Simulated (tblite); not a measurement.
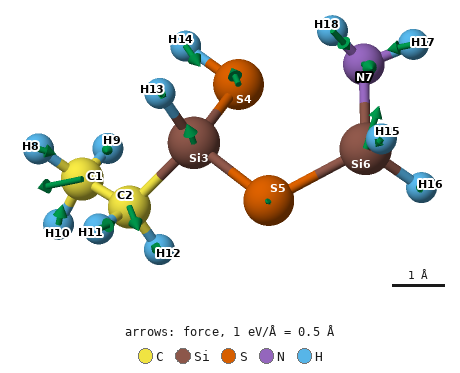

Starting geometry of C2H11NS2Si2 with the computed forces as green arrows. Style: ball-and-stick. Shown at a tilt.

Method: GFN2-xTB geometry optimisation, gas phase (tblite 0.8.0). 

**Is this structure relaxed? If not, where do the atoms go?**

It isn't relaxed: the largest force vector, on C1, is 2.23 eV/Å. The final displacements have little in common with the starting forces (cosine between the two patterns 0.13). The atom that moves furthest after the best rigid fit is H14 (1.76 Å). By element the largest moves are H 1.76 Å, S 1.22 Å, N 1.09 Å, Si 0.48 Å, C 0.31 Å. Among the contacts that change: Si6–N7 1.791 → 1.716 Å, S4–H14 1.393 → 1.324 Å, N7–H18 1.048 → 1.008 Å, C1–C2 1.484 → 1.522 Å. Among the angles between lasting bonds that change: N7–Si6–H15 105.8° → 119.0°, Si6–N7–H17 107.6° → 119.3°, Si3–S4–H14 107.2° → 95.6°. Among other motions, groups turn about S5–Si6 by about 60°, Si3–S4 by about 25°, C2–Si3 by about 20°. After 203 geometry steps the energy has fallen by 0.640 eV.

The GFN2-xTB geometry optimisation behind this (18 atoms in its input) took 3.3 s on one thread of Arm Neoverse N1, with a peak memory of 0.18 GiB. The host was shared with other jobs, which can slow a run.
